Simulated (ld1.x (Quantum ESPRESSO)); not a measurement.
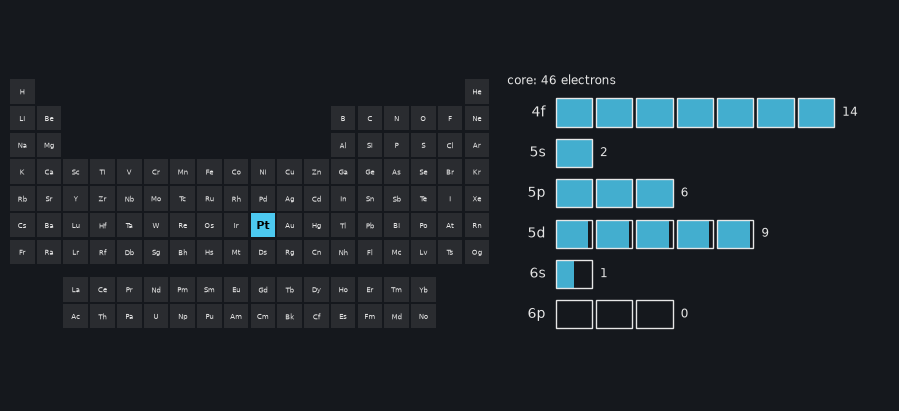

*Left, the place of platinum in the periodic table; right, the valence shells of the reference configuration: a box for each of the 2l + 1 orbitals, shaded by the share of the shell that is filled, with the electron count at the right.*

## Pt: pseudopotential generation

System: platinum (Pt, Z = 78), core [Kr] 4d10, reference valence 4f14 5s2 5p6 5d9 6s1 6p0, valence charge 32.
Method: TM potential, LDA (PZ), scalar-relativistic, made with ld1.x (Quantum ESPRESSO) 7.5.

Input file:
```
 &input
   title='Pt', zed=78., rel=1, dft='PZ', iswitch=3,
   config='[Xe] 4f14 5d9 6s1 6p0',
   nld=4, rlderiv=1.75, eminld=-10.0, emaxld=5.0, deld=0.04
 /
 &inputp
   pseudotype=2, tm=.true., lloc=1,
   nlcc=.false.,
   file_pseudopw='Pt.UPF', file_wfcaegen='ae.wfc', file_wfcncgen='nc.wfc', file_beta='beta', file_chi='chi'
 /
4
5S  1  0   2.00   0.00  1.40  1.40  0.0
5D  3  2   9.00   0.00  1.60  1.60  0.0
4F  4  3  14.00   0.00  0.80  0.80  0.0
5P  2  1   6.00   0.00  1.55  1.55  0.0
 &test
   configts(1)='4f14 5s2 5p6 5d9 6s1 6p0'
 /
```

Run as:
```bash
ld1.x < Pt.in > Pt.out
```

Log:
```
     Program LD1 v.7.5
     --------------------------- All-electron run ----------------------------

     Pt
     scalar relativistic calculation

     atomic number is 78.00
     dft =PZ   lsd =0 sic =0 latt =0  beta=0.20 tr2=1.0E-14
     Exchange-correlation= PZ
                           (   1   1   0   0   0   0   0)
     mesh =1277 r(mesh) =  98.81913 a.u. xmin = -7.00 dx = 0.01250
     1 Ry =  13.60569312 eV, c = 137.03599908

     n l     nl                  e(Ry)          e(Ha)          e(eV)
     1 0     1S 1( 2.00)     -5760.5051     -2880.2525    -78375.6646
     2 0     2S 1( 2.00)     -1012.0616      -506.0308    -13769.7999
     2 1     2P 1( 6.00)      -877.3582      -438.6791    -11937.0658
     3 0     3S 1( 2.00)      -237.7007      -118.8504     -3234.0832
     3 1     3P 1( 6.00)      -198.4834       -99.2417     -2700.5041
     4 0     4S 1( 2.00)       -51.0307       -25.5154      -694.3087
     4 1     4P 1( 6.00)       -38.1667       -19.0834      -519.2850
     3 2     3D 1(10.00)      -155.9073       -77.9536     -2121.2264
     5 0     5S 1( 2.00)        -7.5119        -3.7559      -102.2043
     5 1     5P 1( 6.00)        -4.1370        -2.0685       -56.2869
     4 2     4D 1(10.00)       -22.5487       -11.2743      -306.7904
     4 3     4F 1(14.00)        -5.1827        -2.5913       -70.5139
     5 2     5D 1( 9.00)        -0.4687        -0.2344        -6.3772
     6 0     6S 1( 1.00)        -0.4387        -0.2194        -5.9695
     6 1     6P 1( 0.00)        -0.0707        -0.0353        -0.9616

     final scf error:  4.1E-15 reached in  42 iterations

     Etot =  -36806.486437 Ry,  -18403.243218 Ha, -500777.759396 eV

     Ekin =   41049.553257 Ry,   20524.776628 Ha,  558507.624445 eV
     Encl =  -91491.701235 Ry,  -45745.850617 Ha,-1244808.010304 eV
     Eh   =   14323.522911 Ry,    7161.761455 Ha,  194881.457167 eV
     Exc  =    -687.861369 Ry,    -343.930685 Ha,   -9358.830704 eV

     normalization and overlap integrals

     s(1S/1S) =  1.000000  <r> =   0.0172  <r2> =    0.0004  r(max) =   0.0106
     s(2S/2S) =  1.000000  <r> =   0.0724  <r2> =    0.0062  r(max) =   0.0612
     s(2P/2P) =  1.000000  <r> =   0.0652  <r2> =    0.0052  r(max) =   0.0507
     s(3S/3S) =  1.000000  <r> =   0.1872  <r2> =    0.0401  r(max) =   0.1726
     s(3P/3P) =  1.000000  <r> =   0.1883  <r2> =    0.0411  r(max) =   0.1726
     s(4S/4S) =  1.000000  <r> =   0.4153  <r2> =    0.1947  r(max) =   0.3890
     s(4P/4P) =  1.000000  <r> =   0.4422  <r2> =    0.2223  r(max) =   0.4089
     s(3D/3D) =  1.000000  <r> =   0.1705  <r2> =    0.0340  r(max) =   0.1396
     s(5S/5S) =  1.000000  <r> =   0.9512  <r2> =    1.0161  r(max) =   0.8657
     s(5P/5P) =  1.000000  <r> =   1.1036  <r2> =    1.3802  r(max) =   0.9810
     s(4D/4D) =  1.000000  <r> =   0.4685  <r2> =    0.2538  r(max) =   0.4193
     s(4F/4F) =  1.000000  <r> =   0.5162  <r2> =    0.3247  r(max) =   0.3842
     s(5D/5D) =  1.000000  <r> =   1.7009  <r2> =    3.5241  r(max) =   1.2596
     s(6S/6S) =  1.000000  <r> =   2.9039  <r2> =    9.7028  r(max) =   2.3828
     s(6P/6P) =  1.000000  <r> =   4.7711  <r2> =   27.4188  r(max) =   3.5548

     ------------------------ End of All-electron run ------------------------

     --------------------- Generating NC pseudopotential ---------------------

      Generating local pot.: lloc=1, matching radius rcloc =   1.5500

      Wfc   5S  rcut= 1.410  Using Troullier-Martins method

      Wfc   5D  rcut= 1.597  Using Troullier-Martins method

      Wfc   4F  rcut= 0.793  Using Troullier-Martins method

       Warning: n=2, l=0 expected 1 nodes, found 2
       Setting wfc to zero for this iteration
       (This warning will only be printed once per wavefunction)

     ------------------- End of pseudopotential generation -------------------

     --------------------------- All-electron run ----------------------------

     Pt
     scalar relativistic calculation

     atomic number is 78.00
     dft =PZ   lsd =0 sic =0 latt =0  beta=0.20 tr2=1.0E-14
     Exchange-correlation= PZ
                           (   1   1   0   0   0   0   0)
     mesh =1277 r(mesh) =  98.81913 a.u. xmin = -7.00 dx = 0.01250
     1 Ry =  13.60569312 eV, c = 137.03599908

     n l     nl                  e(Ry)          e(Ha)          e(eV)
     1 0     1S 1( 2.00)     -5760.5051     -2880.2525    -78375.6646
     2 0     2S 1( 2.00)     -1012.0616      -506.0308    -13769.7999
     2 1     2P 1( 6.00)      -877.3582      -438.6791    -11937.0658
     3 0     3S 1( 2.00)      -237.7007      -118.8504     -3234.0832
     3 1     3P 1( 6.00)      -198.4834       -99.2417     -2700.5041
     4 0     4S 1( 2.00)       -51.0307       -25.5154      -694.3087
     4 1     4P 1( 6.00)       -38.1667       -19.0834      -519.2850
     3 2     3D 1(10.00)      -155.9073       -77.9536     -2121.2264
     5 0     5S 1( 2.00)        -7.5119        -3.7559      -102.2043
     5 1     5P 1( 6.00)        -4.1370        -2.0685       -56.2869
     4 2     4D 1(10.00)       -22.5487       -11.2743      -306.7904
     4 3     4F 1(14.00)        -5.1827        -2.5913       -70.5139
     5 2     5D 1( 9.00)        -0.4687        -0.2344        -6.3772
     6 0     6S 1( 1.00)        -0.4387        -0.2194        -5.9695
     6 1     6P 1( 0.00)        -0.0707        -0.0353        -0.9616

     final scf error:  4.1E-15 reached in  42 iterations

     Etot =  -36806.486437 Ry,  -18403.243218 Ha, -500777.759396 eV

     Ekin =   41049.553257 Ry,   20524.776628 Ha,  558507.624445 eV
     Encl =  -91491.701235 Ry,  -45745.850617 Ha,-1244808.010304 eV
     Eh   =   14323.522911 Ry,    7161.761455 Ha,  194881.457167 eV
     Exc  =    -687.861369 Ry,    -343.930685 Ha,   -9358.830704 eV

     normalization and overlap integrals

     s(1S/1S) =  1.000000  <r> =   0.0172  <r2> =    0.0004  r(max) =   0.0106
     s(2S/2S) =  1.000000  <r> =   0.0724  <r2> =    0.0062  r(max) =   0.0612
     s(2P/2P) =  1.000000  <r> =   0.0652  <r2> =    0.0052  r(max) =   0.0507
     s(3S/3S) =  1.000000  <r> =   0.1872  <r2> =    0.0401  r(max) =   0.1726
     s(3P/3P) =  1.000000  <r> =   0.1883  <r2> =    0.0411  r(max) =   0.1726
     s(4S/4S) =  1.000000  <r> =   0.4153  <r2> =    0.1947  r(max) =   0.3890
     s(4P/4P) =  1.000000  <r> =   0.4422  <r2> =    0.2223  r(max) =   0.4089
     s(3D/3D) =  1.000000  <r> =   0.1705  <r2> =    0.0340  r(max) =   0.1396
     s(5S/5S) =  1.000000  <r> =   0.9512  <r2> =    1.0161  r(max) =   0.8657
     s(5P/5P) =  1.000000  <r> =   1.1036  <r2> =    1.3802  r(max) =   0.9810
     s(4D/4D) =  1.000000  <r> =   0.4685  <r2> =    0.2538  r(max) =   0.4193
     s(4F/4F) =  1.000000  <r> =   0.5162  <r2> =    0.3247  r(max) =   0.3842
     s(5D/5D) =  1.000000  <r> =   1.7009  <r2> =    3.5241  r(max) =   1.2596
     s(6S/6S) =  1.000000  <r> =   2.9039  <r2> =    9.7028  r(max) =   2.3828
     s(6P/6P) =  1.000000  <r> =   4.7711  <r2> =   27.4188  r(max) =   3.5548

     ------------------------ End of All-electron run ------------------------

     Computing logarithmic derivative in   1.75428

       Warning: n=4, l=3 expected 0 nodes, found 1
       Setting wfc to zero for this iteration
       (This warning will only be printed once per wavefunction)

       Warning: n=1, l=0 expected 0 nodes, found 1
       Setting wfc to zero for this iteration
       (This warning will only be printed once per wavefunction)

       Warning: n=3, l=2 expected 0 nodes, found 1
       Setting wfc to zero for this iteration
       (This warning will only be printed once per wavefunction)

       Warning: n=2, l=1 expected 0 nodes, found 1
       Setting wfc to zero for this iteration
       (This warning will only be printed once per wavefunction)

 %%%%%%%%%%%%%%%%%%%%%%%%%%%%%%%%%%%%%%%%%%%%%%%%%%%%%%%%%%%%%%%%%%%%%%%%%%%%%%
     Error in routine run_pseudo (1):
     Errors in PS-KS equation
 %%%%%%%%%%%%%%%%%%%%%%%%%%%%%%%%%%%%%%%%%%%%%%%%%%%%%%%%%%%%%%%%%%%%%%%%%%%%%%

     stopping ...
```

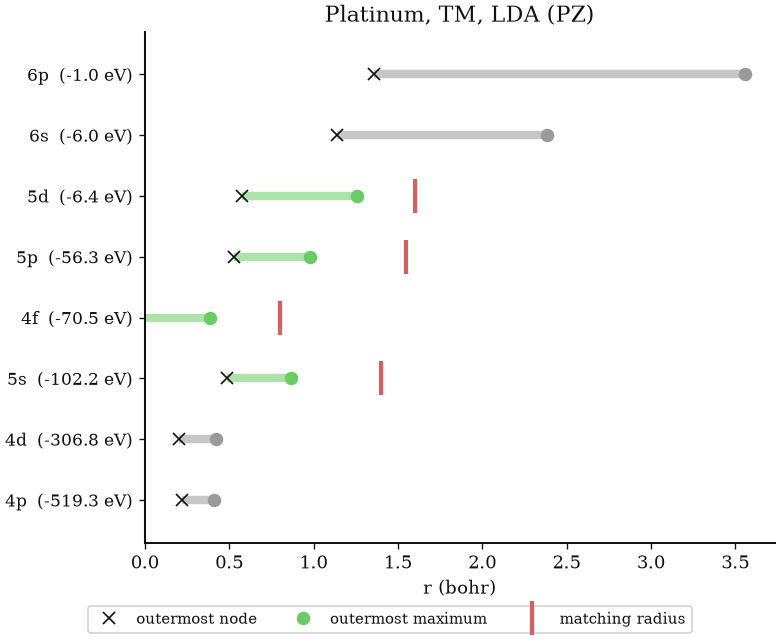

*Outer shells of the all-electron reference atom: each bar runs from the outermost node (or the nucleus) to the outermost maximum of u(r); the tick is the radius chosen for the pseudo-wave. Shells without a tick have no pseudo-wave of their own. Levels, nodes and maxima are from ld1.x, scalar-relativistic.*

- Radii against the shells: 5s: 1.40 bohr, outside the maximum; 4f: 0.80 bohr, outside the maximum; 5p: 1.55 bohr, outside the maximum; 5d: 1.60 bohr, outside the maximum.

What the run reported:

| quantity | value |
| --- | --- |
| outcome | ended with an error |
| hardware | 1 CPU thread, shared host |
| wall time | 2.6 s |

Diagnosis:

The generator stopped with the message “run_pseudo: Errors in PS-KS equation”. In words: the pseudo-atom solver did not find the valence states with the expected number of nodes, which is the usual sign of a ghost state.
